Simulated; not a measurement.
## λ, α²F and ρ(T) of TiZnAu in the AlB2 type

The plan: relax TiZnAu in the AlB2 type, check its phonons, and, if the lattice is stable, compute its Eliashberg function and ρ(T).

Main program and level: unnamed code; DFT PBEsol, scalar-relativistic, plane waves, PAW; PAW set soft_1.

The structure was built from a prototype and need not be the compound's stable phase.

## Step 1: The structure

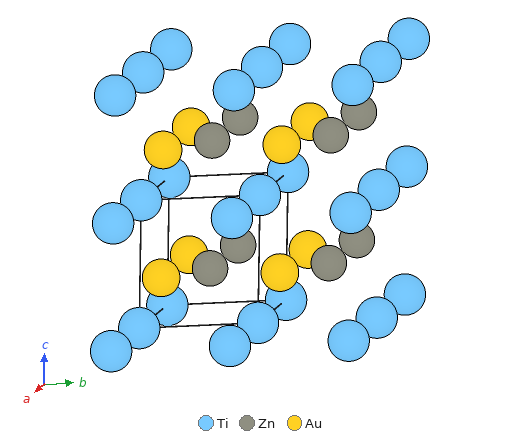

The cell as given, slightly off an axis (titanium blue, zinc grey, gold yellow). 2×2×2 cells are drawn. Some periodic images of atoms are drawn too.

## Step 2: Rough relaxation

The start is far from rest, so a relaxation with loose thresholds does the first part.

input.yaml reads:

```yaml
crystal:
  lattice:
    - [3.79649, 0.0, 0.0]
    - [-1.89824, 3.28785, 0.0]
    - [0.0, 0.0, 3.98631]
  atoms:
    - { symbol: Ti, position: [0.0, 0.0, 0.0] }
    - { symbol: Zn, position: [0.33333333, 0.66666667, 0.5] }
    - { symbol: Au, position: [0.66666667, 0.33333333, 0.5] }
kpoints:
  mp_grid: { grid: [6, 6, 6] }
hamiltonian:
  xc: pbesol
  pseudopotentials: { kind: paw, paw: { folder: soft_1 }, xc_functional: pbe }
scf:
  occupations: { method: gaussian, width: 0.1 }
output:
  forces: true
  stress: true
  eigenvalues: true
relax:
  adjacent_minimum: "off"
  f_tol: 0.05
  max_steps: 80
  cell: { stress_tol: 0.5 }
```

Command:

```console
$ dft run input.yaml --threads 4 --pin off --max-ram 12288MiB --backend cpu --events-out ev --progress --plain --runs-dir out
```

Numbers of over 12 decimals in the logs are rounded to 6 here.

Output:

```text
The last accepted step is kept in <dir> (removed where the run ends without a failure and the disk answers)
Engine: dft, aarch64-unknown-linux-gnu
Pseudopotentials: kind: paw
Pseudopotential: Ti, paw, valence charge 12, recommended cutoff 420 eV (normal), soft_1/Ti.paw
Pseudopotential: Zn, paw, valence charge 12, recommended cutoff 420 eV (normal), soft_1/Zn.paw
Pseudopotential: Au, paw, valence charge 19, recommended cutoff 420 eV (normal), soft_1/Au.paw
Functional definition: PBEsol
  exchange = pbesol_x
  correlation = pbesol_c
Crystal: 3 atoms, lattice volume = 49.758 Å³
Basis set: ecut = 420 eV, 985 PW (Γ), exchange–correlation on 54×54×54 points (8 copies of the dense FFT grid, shifted against one another)
Bands: 26, of which v1, the nominal top of the filled ones, is band 22 counted from 1 (21 counted from 0)
Symmetry: 12 space group operations
Space group: P-6m2 (ITA 187), of the structure as read, at distance tolerance 3.7e-5 Å
k-points: 28 of 216 (time reversal used)
Non-local potential: Ti, projectors of the file, l = 0: 3, l = 1: 2, l = 2: 3, l = 3: 1
Non-local potential: Zn, projectors of the file, l = 0: 2, l = 1: 2, l = 2: 3, l = 3: 1
Non-local potential: Au, projectors of the file, l = 0: 3, l = 1: 2, l = 2: 2, l = 3: 1
PAW form: soft (Blöchl's): semilocal exchange-correlation on the pseudo side does not see the compensation charge
PAW frozen core: Ti, regenerated for the run's functional, and the local potential with it (the file was generated under x = pbe(κ = 0.804, μ = 0.219515), c = pbe(β = 0.066725))
PAW frozen core: Zn, regenerated for the run's functional, and the local potential with it (the file was generated under x = pbe(κ = 0.804, μ = 0.219515), c = pbe(β = 0.066725))
PAW frozen core: Au, regenerated for the run's functional, and the local potential with it (the file was generated under x = pbe(κ = 0.804, μ = 0.219515), c = pbe(β = 0.066725))
PAW one-centre angular grid: Ti, 590 points (default); XC on 64 Gauss nodes
PAW one-centre angular grid: Zn, 590 points (default); XC on 64 Gauss nodes
PAW one-centre angular grid: Au, 590 points (default); XC on 64 Gauss nodes
Initial density: superposition of atomic densities (chi_scale 0.1, normalization cell, long waves kept (reshape's long-wave potential 0.00 eV rms))
Initial wavefunctions: pseudopotential atomic-orbital guess
Functional: x = pbesol(κ = 0.804, μ = 0.123457), c = pbesol(β = 0.046)
SCF iter   1: F=—  HF=-18772.668381 eV  |F-HF|=—  |Δ(HF+E_count)|=         —  Δρ=4.08e-1  dr2=1.60e2  ethr=3.10e-3  ⟨swp⟩=5.0  Hψ=3005  notcnv=0
preconditioner: auto → Kerker (q_TF=auto, 2.663 Å⁻¹)  [metal: Δε(μ)=0.045 eV  Ē_g=5.799 eV  σ=0.100 eV  W_gap=0.25  n_scr=20 (ndim 8)  ℏωp=27.4 eV  f_vac=0.000  D(μ)=7.60/eV (n_scr^D=120)]
SCF iter   2: F=—  HF=-18766.749604 eV  |F-HF|=—  |Δ(HF+E_count)|=    5.92e0  Δρ=2.29e-1  dr2=5.16e1  ethr=3.10e-3  ⟨swp⟩=2.6  Hψ=1646  notcnv=0
SCF iter   3: F=—  HF=-18763.379322 eV  |F-HF|=—  |Δ(HF+E_count)|=    3.37e0  Δρ=9.94e-2  dr2=9.88e0  ethr=3.10e-3  ⟨swp⟩=2.8  Hψ=1435  notcnv=0  defer=1
SCF iter   4: F=—  HF=-18762.593705 eV  |F-HF|=—  |Δ(HF+E_count)|=   7.86e-1  Δρ=5.50e-2  dr2=3.30e0  ethr=3.10e-3  ⟨swp⟩=2.0  Hψ=1057  notcnv=0  defer=1
SCF iter   5: F=—  HF=-18762.221975 eV  |F-HF|=—  |Δ(HF+E_count)|=   3.72e-1  Δρ=2.43e-2  dr2=6.27e-1  ethr=3.10e-3  ⟨swp⟩=2.0  Hψ=902  notcnv=0  defer=1
SCF iter   6: F=—  HF=-18762.138694 eV  |F-HF|=—  |Δ(HF+E_count)|=   8.33e-2  Δρ=9.43e-3  dr2=9.52e-2  ethr=1.46e-3  ⟨swp⟩=2.0  Hψ=1050  notcnv=0  defer=2
SCF iter   7: F=—  HF=-18762.124187 eV  |F-HF|=—  |Δ(HF+E_count)|=   1.45e-2  Δρ=1.90e-3  dr2=1.31e-3  ethr=2.21e-4  ⟨swp⟩=2.1  Hψ=975  notcnv=0  defer=2
SCF iter   8: F=—  HF=-18762.124275 eV  |F-HF|=—  |Δ(HF+E_count)|=   8.85e-5  Δρ=1.68e-3  dr2=6.94e-4  ethr=3.04e-6  ⟨swp⟩=2.0  Hψ=1204  notcnv=0  defer=2
SCF iter   9: F=—  HF=-18762.123986 eV  |F-HF|=—  |Δ(HF+E_count)|=   2.90e-4  Δρ=4.48e-4  dr2=7.28e-5  ethr=1.61e-6  ⟨swp⟩=2.0  Hψ=1080  notcnv=0  defer=2
SCF iter  10: F=—  HF=-18762.123991 eV  |F-HF|=—  |Δ(HF+E_count)|=   5.07e-6  Δρ=8.52e-5  dr2=3.19e-6  ethr=1.69e-7  ⟨swp⟩=2.0  Hψ=1089  notcnv=0  defer=2
SCF iter  11: F=—  HF=-18762.123990 eV  |F-HF|=—  |Δ(HF+E_count)|=   6.46e-7  Δρ=4.33e-5  dr2=1.21e-6  ethr=7.42e-9  ⟨swp⟩=2.1  Hψ=1104  notcnv=0  defer=2
SCF iter  12: F=-18762.123990 eV  HF=-18762.123990 eV  |F-HF|=2.71e-8  |Δ(HF+E_count)|=   5.52e-8  Δρ=7.66e-6  dr2=4.18e-8  ethr=2.33e-10  ⟨swp⟩=3.8  Hψ=2798  notcnv=0
SCF 1 converged in 12 iterations: F = -18762.123990 eV  dr2 = 4.18e-8
  greatest PAW one-centre occupation: 1.000 electrons in one spin orbital (limit 2), on the Au atom at site 2 (counted from 0), in its partial waves of l = 0
relax step   1: F+E_penalty+E_count = -18762.12398984 eV  Δ(F+E_penalty+E_count) = +0.000e0 eV  max|allowed force component| = 3.531e-16 eV/Å  Δτ_max = 0.0000 Å  P = +22.229 GPa  Ω = 49.758 Å³  (12 SCF iters, dr2 threshold 1.00e-7 eV, accepted)
Crystal: 3 atoms, lattice volume = 53.085 Å³
Basis set: ecut = 420 eV, 1057 PW (Γ), exchange–correlation on 54×54×54 points (8 copies of the dense FFT grid, shifted against one another)
Initial density: handed on by an earlier stage of this run
Initial wavefunctions: those handed on with the density
iter 1 solved again at ethr=3.49e-4 eV; its pass at ethr=3.10e-3 eV (dr2=1.50e-1 eV) is discarded
SCF iter   1: F=—  HF=-18763.053025 eV  |F-HF|=—  |Δ(HF+E_count)|=         —  Δρ=1.30e-2  dr2=1.51e-1  ethr=3.49e-4  ⟨swp⟩=1.0  Hψ=4174  notcnv=0
preconditioner: auto → Kerker (q_TF=auto, 2.634 Å⁻¹)  [metal: Δε(μ)=0.014 eV  Ē_g=6.755 eV  σ=0.100 eV  W_gap=0.08  n_scr=20 (ndim 8)  ℏωp=26.5 eV  f_vac=0.000  D(μ)=6.55/eV (n_scr^D=82)]
SCF iter   2: F=—  HF=-18763.033497 eV  |F-HF|=—  |Δ(HF+E_count)|=   1.95e-2  Δρ=6.79e-3  dr2=4.08e-2  ethr=3.49e-4  ⟨swp⟩=1.6  Hψ=749  notcnv=0
SCF iter   3: F=—  HF=-18763.026447 eV  |F-HF|=—  |Δ(HF+E_count)|=   7.05e-3  Δρ=1.66e-3  dr2=1.46e-3  ethr=9.50e-5  ⟨swp⟩=2.0  Hψ=952  notcnv=0
SCF iter   4: F=—  HF=-18763.026434 eV  |F-HF|=—  |Δ(HF+E_count)|=   1.32e-5  Δρ=1.68e-3  dr2=8.20e-4  ethr=3.40e-6  ⟨swp⟩=2.1  Hψ=1306  notcnv=0
SCF iter   5: F=—  HF=-18763.026040 eV  |F-HF|=—  |Δ(HF+E_count)|=   3.94e-4  Δρ=2.80e-4  dr2=6.63e-5  ethr=1.91e-6  ⟨swp⟩=2.0  Hψ=1117  notcnv=0
SCF iter   6: F=—  HF=-18763.026009 eV  |F-HF|=—  |Δ(HF+E_count)|=   3.10e-5  Δρ=1.16e-4  dr2=1.02e-5  ethr=1.54e-7  ⟨swp⟩=2.2  Hψ=1111  notcnv=0
SCF iter   7: F=—  HF=-18763.026006 eV  |F-HF|=—  |Δ(HF+E_count)|=   2.47e-6  Δρ=3.62e-5  dr2=8.11e-7  ethr=2.38e-8  ⟨swp⟩=2.2  Hψ=977  notcnv=0
[...]
relax step   7: F+E_penalty+E_count = -18764.62531787 eV  Δ(F+E_penalty+E_count) = -1.783e-1 eV  max|allowed force component| = 1.311e-16 eV/Å  Δτ_max = 0.0000 Å  P = +2.095 GPa  Ω = 46.443 Å³  energy of the carried Pulay correction = +1.327e-3 eV  (7 SCF iters, dr2 threshold 3.00e-7 eV, accepted)
relax step   8: F+E_penalty+E_count = -18764.64172196 eV  Δ(F+E_penalty+E_count) = -1.640e-2 eV  max|allowed force component| = 2.187e-16 eV/Å  Δτ_max = 0.0000 Å  P = +3.957 GPa  Ω = 45.242 Å³  energy of the carried Pulay correction = +1.834e-3 eV  (7 SCF iters, dr2 threshold 3.00e-7 eV, accepted)
relax step   9: F+E_penalty+E_count = -18764.64717477 eV  Δ(F+E_penalty+E_count) = -5.453e-3 eV  max|allowed force component| = 1.369e-16 eV/Å  Δτ_max = 0.0000 Å  P = -3.359 GPa  Ω = 47.436 Å³  energy of the carried Pulay correction = +9.137e-4 eV  (8 SCF iters, dr2 threshold 3.00e-7 eV, accepted)
relax step  10: F+E_penalty+E_count = -18764.66270503 eV  Δ(F+E_penalty+E_count) = -1.553e-2 eV  max|allowed force component| = 1.295e-16 eV/Å  Δτ_max = 0.0000 Å  P = -0.258 GPa  Ω = 46.648 Å³  energy of the carried Pulay correction = +1.240e-3 eV  (6 SCF iters, dr2 threshold 3.00e-7 eV, accepted)
relax step  11: F+E_penalty+E_count = -18764.66306426 eV  Δ(F+E_penalty+E_count) = -3.592e-4 eV  max|allowed force component| = 1.993e-16 eV/Å  Δτ_max = 0.0000 Å  P = -0.019 GPa  Ω = 46.623 Å³  energy of the carried Pulay correction = +1.251e-3 eV  (6 SCF iters, dr2 threshold 3.00e-7 eV, accepted)
relax step  12: F+E_penalty+E_count = -18764.68474644 eV  Δ(F+E_penalty+E_count) = -2.168e-2 eV  max|allowed force component| = 1.708e-16 eV/Å  Δτ_max = 0.0000 Å  P = +0.882 GPa  Ω = 46.623 Å³  stress off target by 1.35e0 GPa  SCF on the basis re-selected at this cell (its energy is not comparable with the rows above)  (6 SCF iters)
relax step  13: F+E_penalty+E_count = -18764.68642292 eV  Δ(F+E_penalty+E_count) = -1.676e-3 eV  max|allowed force component| = 2.005e-16 eV/Å  Δτ_max = 0.0000 Å  P = +0.157 GPa  Ω = 46.796 Å³  energy of the carried Pulay correction = -7.909e-5 eV  (6 SCF iters, dr2 threshold 3.00e-7 eV, accepted)
iter 1 solved again at ethr=2.75e-7 eV; its pass at ethr=3.10e-3 eV (dr2=1.18e-4 eV) is discarded
SCF iter   1: F=—  HF=-18764.686510 eV  |F-HF|=—  |Δ(HF+E_count)|=         —  Δρ=5.55e-5  dr2=5.31e-8  ethr=2.75e-7  ⟨swp⟩=2.9  Hψ=4858  notcnv=0
eigensolver tolerance schedule: the retry pair's looser diagonalisation over-reported the residual by 2227.38 of it (diagonalisation noise at 0.25 of the residual, at the tolerance the schedule requests for it); recorded, not acted on — ethr = c·dr2/N_el stays at c = 1.0e-1
preconditioner: auto → none  [metal: Δε(μ)=0.035 eV  Ē_g=7.155 eV  σ=0.100 eV  W_gap=0.20  n_scr=8 (ndim 8)  ℏωp=28.2 eV  f_vac=0.000  D(μ)=3.14/eV (n_scr^D=32)]
SCF iter   2: F=—  HF=-18764.686517 eV  |F-HF|=—  |Δ(HF+E_count)|=   7.14e-6  Δρ=2.90e-5  dr2=2.94e-8  ethr=1.23e-10  ⟨swp⟩=2.4  Hψ=1356  notcnv=0
SCF iter   3: F=—  HF=-18764.686517 eV  |F-HF|=—  |Δ(HF+E_count)|=   1.02e-7  Δρ=8.57e-6  dr2=1.43e-8  ethr=6.83e-11  ⟨swp⟩=2.0  Hψ=1081  notcnv=0
iter 4 did not close the SCF: its close was put off for the readings that it lacked (scf_convergence_deferred on its scf_iter line)
SCF iter   4: F=-18764.686517 eV  HF=-18764.686517 eV  |F-HF|=8.73e-11  |Δ(HF+E_count)|=   3.15e-9  Δρ=9.27e-7  dr2=4.64e-11  ethr=3.32e-11  ⟨swp⟩=2.0  Hψ=1024  notcnv=0
iter 5 did not close the SCF: its close was put off for the readings that it lacked (scf_convergence_deferred on its scf_iter line)
SCF iter   5: F=-18764.686517 eV  HF=-18764.686517 eV  |F-HF|=3.64e-12  |Δ(HF+E_count)|=  9.46e-11  Δρ=2.59e-7  dr2=3.46e-12  ethr=1.00e-12  ⟨swp⟩=1.1  Hψ=732  notcnv=0
iter 6 did not close the SCF: its close was put off for the readings that it lacked (scf_convergence_deferred on its scf_iter line)
SCF iter   6: F=-18764.686517 eV  HF=-18764.686517 eV  |F-HF|=7.28e-12  |Δ(HF+E_count)|=  1.09e-11  Δρ=3.68e-8  dr2=3.57e-13  ethr=1.00e-12  ⟨swp⟩=1.0  Hψ=728  notcnv=0
iter 7 did not close the SCF: its close was put off for the readings that it lacked (scf_convergence_deferred on its scf_iter line)
SCF iter   7: F=-18764.686517 eV  HF=-18764.686517 eV  |F-HF|=3.64e-12  |Δ(HF+E_count)|=  7.28e-12  Δρ=5.92e-9  dr2=1.06e-14  ethr=1.00e-12  ⟨swp⟩=1.0  Hψ=728  notcnv=0
SCF iter   8: F=-18764.686517 eV  HF=-18764.686517 eV  |F-HF|=3.64e-12  |Δ(HF+E_count)|=  7.28e-12  Δρ=1.95e-9  dr2=4.07e-16  ethr=1.00e-12  ⟨swp⟩=1.0  Hψ=1568  notcnv=0
SCF 14 converged in 8 iterations: F = -18764.686517 eV  dr2 = 4.07e-16
relax step  14: F+E_penalty+E_count = -18764.68651696 eV  Δ(F+E_penalty+E_count) = -9.404e-5 eV  max|allowed force component| = 1.912e-16 eV/Å  Δτ_max = 0.0000 Å  P = +0.156 GPa  Ω = 46.796 Å³  stress off target by 2.26e-1 GPa  SCF on the basis re-selected at this cell (its energy is not comparable with the rows above)  (8 SCF iters)
basis re-selected at this cell: Δ(F+E_penalty+E_count) = -9.404e-5 eV, ΔP = -0.001 GPa vs the last step (what re-selecting the basis moved, of the pressure what is left beyond the Pulay correction that the steps carried, after the strain that the cell walked since its last selection, with what the two solves' SCF thresholds leave and, on support functions, any second-order correction that the steps lacked; it is no m [...]
SCF converged after 8 iterations
Free energy (F): -18764.686517 eV
Harris-Foulkes:  -18764.686517 eV  (|F-HF|=3.64e-12)
Internal energy: -18764.670806 eV  (E = F + TS)
E sigma→0 (E₀):  -18764.678661 eV
Entropy (-TS):   -0.015711 eV (-5.237 meV/atom)
Fermi energy:    16.208189 eV
--- Per-component energies (eV) ---
  E_band       = -322.840146
  E_kinetic    = 1006.373006
  E_local      = -4407.381191  (includes V_loc(G=0)·N_el)
  E_nonlocal   = 976.948948
  E_hartree    = 1772.341212
  E_xc         = -409.553186
  E_vxc        = -460.638112  (∫ρ·V_xc dr)
  E_paw        = -12462.291094  (= ΣΔE_a)
  E_vpaw       = -982.826521  (= ΣTr[D̂ρ^β])
  E_aug_tail   = 0.001300  (compensation charges beyond the density's cutoff)
  E_ewald      = -5242.356069
  E_core_change = 1.246267  (= ΣΔE_core)
  E_smearing   = -0.015711  (= −TS)
  E_closure    = -0.000000  (closes the sum)
  Σ components = -18764.686517   (vs F -18764.686517, Δ=0.00e0)
--- Forces (eV/Å), atoms counted from 1 ---
  atom   1  Ti     0.00000000     0.00000000     0.00000000
  atom   2  Zn    -0.00000000    -0.00000000     0.00000000
  atom   3  Au     0.00000000     0.00000000    -0.00000000
  max |Σ_I F_I| component: 2.04e-16 eV/Å
--- Stress (GPa, compression-positive) ---
        0.226462      -0.000000       0.000000
       -0.000000       0.226462       0.000000
        0.000000       0.000000       0.015485
  P = ⅓ Tr σ = 0.1561 GPa (1.561 kbar)
--- Band table (eV; the first three rows and the last of 28) ---
  k-point 0: bands = [... 18 lower, 12.3519, 14.8778, 14.8778, 15.3528, 18.3390, 18.3390, 19.1179, 21.0212]
  k-point 1: bands = [... 18 lower, 11.7009, 15.6210, 15.6210, 15.9437, 17.7286, 17.7286, 19.3453, 21.9105]
  k-point 2: bands = [... 18 lower, 11.8555, 16.3989, 16.6883, 16.6883, 17.1398, 17.1398, 19.6525, 20.6335]
  k-point 27: bands = [... 18 lower, 13.3363, 15.2877, 15.3414, 15.6505, 16.4298, 18.5247, 18.6336, 19.2344]
--- Relaxed structure (12 steps of the walk, 12 accepted, 2 SCFs on fresh bases) ---
  F+E_penalty+E_count = -18764.68651696 eV   max|allowed force component| = 1.912e-16 eV/Å   (the final SCF, on the basis selected at the relaxed cell)
  cell:  # Å, volume = 46.7963 Å³
    - [4.388408, -3.3368338782230566e-6, 0]
    - [-2.194201, 3.800475, -8.53009253129299e-18]
    - [0, -1.034218201675251e-17, 2.805867]
  atoms:
    - { symbol: Ti, position: [0, 0, 0] }
    - { symbol: Zn, position: [0.333333, 0.666667, 0.5] }
    - { symbol: Au, position: [0.666667, 0.333333, 0.5] }
```

It took 17 s on 4 threads of Arm Neoverse V2, shared host; peak memory 0.41 GiB.

Relaxation path:

| step | energy less that of the first step (eV) | largest force component (eV/Å) | pressure (GPa) | volume (Å³) |
| --- | --- | --- | --- | --- |
| 1 | 0.0000 | 0.0000 | 22.23 | 49.76 |
| 2 | -0.9020 | 0.0000 | 4.74 | 53.09 |
| 3 | -1.3575 | 0.0000 | 0.74 | 52.68 |
| 4 | -1.7412 | 0.0000 | -0.75 | 51.48 |
| 5 | -2.0665 | 0.0000 | -0.70 | 49.88 |
| 6 | -2.3230 | 0.0000 | 0.40 | 48.11 |
| 7 | -2.5013 | 0.0000 | 2.09 | 46.44 |
| 8 | -2.5177 | 0.0000 | 3.96 | 45.24 |
| 9 | -2.5232 | 0.0000 | -3.36 | 47.44 |
| 10 | -2.5387 | 0.0000 | -0.26 | 46.65 |
| 11 | -2.5391 | 0.0000 | -0.02 | 46.62 |
| 12* | -2.5608 | 0.0000 | 0.88 | 46.62 |
| 13 | -2.5624 | 0.0000 | 0.16 | 46.80 |
| 14* | -2.5625 | 0.0000 | 0.16 | 46.80 |

Relaxation steps marked * repeat the geometry before them on a plane-wave basis chosen anew for their cell, so energy and pressure can jump there.

The run keeps the 12 symmetry operations that it works with, so distortions that break them were not tested.

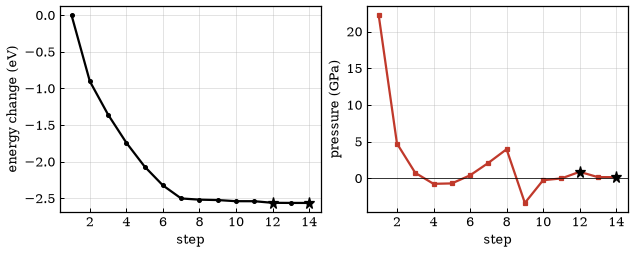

Energy and pressure along the relaxation. Stars mark steps on a basis chosen anew.

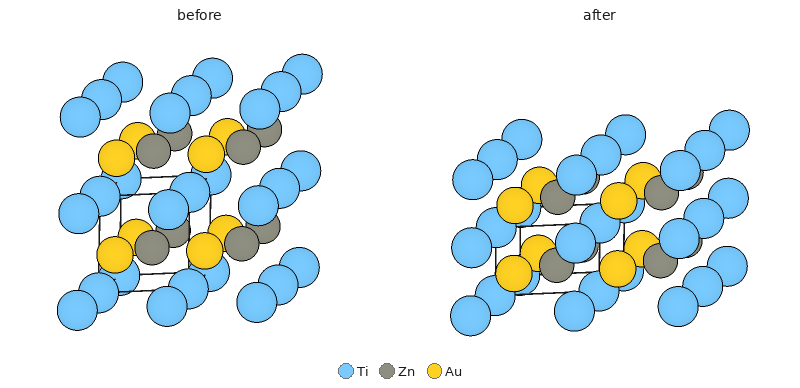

Before and after, at one scale.

| cell as run | before | after | change |
| --- | --- | --- | --- |
| a (Å) | 3.796 | 4.388 | +15.6 % |
| b (Å) | 3.796 | 4.388 | +15.6 % |
| c (Å) | 3.986 | 2.806 | -29.6 % |
| volume (Å³/atom) | 16.59 | 15.60 | -6.0 % |

The relaxed structure:

```cif
data_structure
_symmetry_space_group_name_H-M 'P 1'
_symmetry_Int_Tables_number 1
_cell_length_a 4.3884
_cell_length_b 4.3884
_cell_length_c 2.8059
_cell_angle_alpha 90.000
_cell_angle_beta 90.000
_cell_angle_gamma 120.000
_cell_volume 46.80
loop_
_atom_site_label
_atom_site_type_symbol
_atom_site_fract_x
_atom_site_fract_y
_atom_site_fract_z
_atom_site_occupancy
Ti1 Ti 0.00000 0.00000 0.00000 1
Zn2 Zn 0.33333 0.66667 0.50000 1
Au3 Au 0.66667 0.33333 0.50000 1
```

This step gave:

```yaml
pressure: 0.1561 GPa
volume_per_atom: 15.60 Å³/atom
metallic_on_mesh: yes
gap_on_the_k_mesh: 0 eV
```

The largest force is now zero by symmetry and the largest stress component 0.23 GPa.

## Step 3: Relaxing cell and atoms

Lattice constant and positions set the bands and the force constants, so the cell is relaxed first.

input.yaml, the sections that differ from step 2:

```yaml
crystal:
  lattice:
    - [4.3884082347, -3.3368e-06, 0.0]
    - [-2.1942012276, 3.8004746819, 0.0]
    - [0.0, 0.0, 2.8058672356]
  atoms:
    - { symbol: Ti, position: [0.0, 0.0, 0.0] }
    - { symbol: Zn, position: [0.3333333333, 0.6666666667, 0.5] }
    - { symbol: Au, position: [0.6666666667, 0.3333333333, 0.5] }
kpoints:
  mp_grid: { grid: [9, 9, 10] }
relax:
  adjacent_minimum: "off"
  f_tol: 0.005
  max_steps: 80
  cell: { stress_tol: 0.05 }
# hamiltonian, scf, output: as in step 2
```

Output:

```text
[the first part of the log is left out]
  E_paw        = -12462.298813  (= ΣΔE_a)
  E_vpaw       = -982.875310  (= ΣTr[D̂ρ^β])
  E_aug_tail   = 0.001299  (compensation charges beyond the density's cutoff)
  E_ewald      = -5251.934788
  E_core_change = 1.246267  (= ΣΔE_core)
  E_smearing   = -0.010445  (= −TS)
  E_closure    = 0.000000  (closes the sum)
  Σ components = -18764.711867   (vs F -18764.711867, Δ=0.00e0)
[...]
--- Stress (GPa, compression-positive) ---
        0.011320       0.000000       0.000000
        0.000000       0.011320       0.000000
        0.000000       0.000000      -0.012003
  P = ⅓ Tr σ = 0.0035 GPa (0.035 kbar)
--- Band table (eV; the first three rows and the last of 72) ---
[...]
--- Relaxed structure (4 steps of the walk, 4 accepted, 1 SCFs on fresh bases) ---
[...]
cell:  # Å, volume = 46.5540 Å³
    - [4.390996, -3.3387656831229988e-6, 0.0]
    - [-2.195495, 3.802716, 0.0]
    - [0.0, 0.0, 2.788048]
  atoms:
    - { symbol: Ti, position: [0, 0, 0.0] }
    - { symbol: Zn, position: [0.333333, 0.666667, 0.500000] }
    - { symbol: Au, position: [0.666667, 0.333333, 0.500000] }
```

Wall time 12 s (4 threads); peak memory 0.48 GiB; 47 s of CPU time.

Relaxation path:

| step | energy less that of the first step (eV) | largest force component (eV/Å) | pressure (GPa) | volume (Å³) |
| --- | --- | --- | --- | --- |
| 1 | 0.0000 | 0.0000 | -0.59 | 46.80 |
| 2 | -0.0010 | 0.0000 | 0.46 | 46.41 |
| 3 | -0.0012 | 0.0000 | 0.05 | 46.54 |
| 4 | -0.0012 | 0.0000 | 0.00 | 46.55 |
| 5 | -0.0011 | 0.0000 | 0.00 | 46.55 |

The log counts 1 steps on a newly chosen plane-wave basis, not all of them marked here; energy and pressure can jump at such steps.

| conventional cell, symmetrised | before | after | change |
| --- | --- | --- | --- |
| a (Å) | 4.388 | 4.391 | +0.1 % |
| b (Å) | 4.388 | 4.391 | +0.1 % |
| c (Å) | 2.806 | 2.788 | -0.6 % |
| volume (Å³/atom) | 15.60 | 15.52 | -0.5 % |

The relaxed structure:

```cif
data_structure
_symmetry_space_group_name_H-M 'P 1'
_symmetry_Int_Tables_number 1
_cell_length_a 4.3910
_cell_length_b 4.3910
_cell_length_c 2.7880
_cell_angle_alpha 90.000
_cell_angle_beta 90.000
_cell_angle_gamma 120.000
_cell_volume 46.55
loop_
_atom_site_label
_atom_site_type_symbol
_atom_site_fract_x
_atom_site_fract_y
_atom_site_fract_z
_atom_site_occupancy
Ti1 Ti 0.00000 0.00000 0.00000 1
Zn2 Zn 0.33333 0.66667 0.50000 1
Au3 Au 0.66667 0.33333 0.50000 1
```

Numbers from this step:

```yaml
pressure: 0.003546 GPa
volume_per_atom: 15.52 Å³/atom
```

The largest force is now zero by symmetry and the largest stress component 0.012 GPa.

(Part 1 of 4 ends here.)

[Logs are printed without paths, hosts, clocks, repeated set-up lines and the standing remarks that a program may print on its own settings, such as how far it seeks lower states.]

[Hosts, paths, dates, database ids (printed as entryN), source tags and the programs' standing remarks are cut or masked in the printed files.]
